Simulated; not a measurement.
## CdCl2 (model cell, started as fluorite), mode at q = (0.25, -0.5, -0.25) of 126.9i cm⁻¹, pattern of space group no. 142: energy from the parent against largest atomic shift, fitted and tested on a withheld row

System: CdCl2 (model cell, started as fluorite), mode at q = (0.25, -0.5, -0.25) of 126.9i cm⁻¹, pattern of space group no. 142, 4 Cd and 8 Cl in the cell. Cell as run: a = 6.369, b = 6.369, c = 7.800 Å, angles 65.9, 65.9, 90.0°, 12 atoms. From the study “CdCl2 (model cell, started as fluorite): a soft mode frozen in”.

Method: DFT LDA, scalar-relativistic, plane waves, PAW. Settings shared by all rows: cutoff 420 eV. Each path keeps the symmetry of its pattern, so a lower phase may lie along a pattern not tried. The starting cell was built on a prototype and not taken from a measurement, so the phase need not exist.

Computed values, one withheld:

| largest atomic shift (Å) | energy from the parent (meV/atom) |
| --- | --- |
| 0 | 0.00 |
| 0.04 | -1.12 |
| 0.08 | -4.38 |
| 0.14 | -12.69 |
| 0.22 | -27.96 |
| 0.32 | ? |
| 0.45 | -65.52 |
| 0.6 | -60.32 |

**Question.** Fit the rows given and predict the energy from the parent at largest atomic shift = 0.32 Å.

**Law.** Measured from the parent, where it is zero, the energy is expanded in even powers of the amplitude, as for a mode whose two signs are alike. In symbols, E = c2 u² + c4 u⁴ + c6 u⁶, with energy from the parent in meV/atom.

**Fit.** Least squares on 6 rows gives c2 = -681.612, c4 = 2206.13 and c6 = -2161.68.

| largest atomic shift (Å) | computed | fit | computed − fit |
| --- | --- | --- | --- |
| 0.04 | -1.12 | -1.085 | -0.035 |
| 0.08 | -4.38 | -4.273 | -0.107 |
| 0.14 | -12.69 | -12.528 | -0.162 |
| 0.22 | -27.96 | -28.067 | 0.107 |
| 0.45 | -65.52 | -65.511 | -0.009 |
| 0.6 | -60.32 | -60.321 | 0.001 |

The quadratic term is negative, so the parent is unstable along this mode; the fit's minimum lies at u = 0.487 Å, 66.4 meV/atom down.

**Prediction.** At largest atomic shift = 0.32 Å the law predicts -48.985 meV/atom. The computed value is -48.20 meV/atom, 0.785 above the prediction (1.6 % of it). The row lies between fitted rows, so this is an interpolation. The miss is 8.6 times the rms residual of the fit, 0.092.

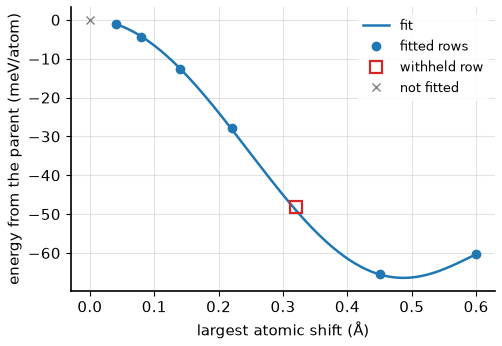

The rows, the fitted law and the withheld row.

Measured cost of this study's runs, whether or not they are used above (LDA, CdCl2, cutoff 420 eV), all on 4 threads of Intel Xeon Platinum 8488C (Sapphire Rapids), shared host:

| run | atoms | k-mesh | q-mesh | runs | wall time |
| --- | --- | --- | --- | --- | --- |
| SCF | 3 | 6×6×6 | – | 1 | 1.6 s |
| cell relaxation | 3 | 6×6×6 | – | 2 | 0.77 to 1.8 s each |
| cell relaxation | 3 | 8×8×8 | – | 1 | 1.4 s |
| SCF | 3 | 8×8×8 | – | 1 | 0.57 s |
| DFPT phonons and Raman tensors | 3 | 8×8×8 | – | 1 | 73 s |
| DFPT phonons | 3 | 8×8×8 | 4×4×4 | 1 | 1.7 min |
| SCF | 6 | 6×6×4 | – | 8 | 1.6 to 1.7 s each |
| cell relaxation | 6 | 6×6×4 | – | 2 | 6.9 to 19 s each |
| DFPT phonons and Raman tensors | 6 | 6×6×4 | – | 1 | 4.1 min |
| SCF | 12 | 4×4×4 | – | 8 | 3.1 to 3.5 s each |

[Hosts, paths, dates, database ids (printed as entryN), source tags and the programs' standing remarks are cut or masked in the printed files.]
